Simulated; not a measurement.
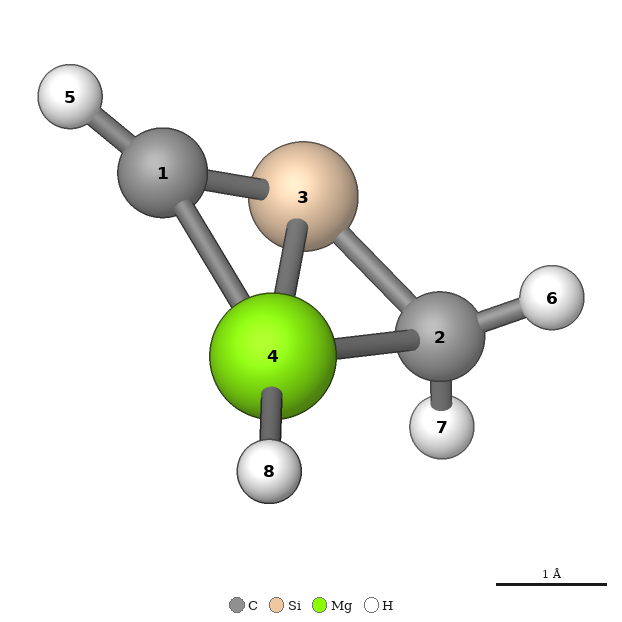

The atoms are numbered. The geometry was computed by an optimisation with PBE-D4/def2-SVP. No frequency run is at hand to confirm it as a minimum.

Which bond is the longest?

Answer. Si3–Mg4, 2.587 Å.

What is the dihedral angle Mg4–C1–Si3–C2?

Answer. 0° in size, that is syn (eclipsed).

Timing: the calculation behind this (8 atoms in its input) took 28 s on 2 threads of Intel Xeon Platinum 8175M. The host was shared with other jobs. The program was a development build.
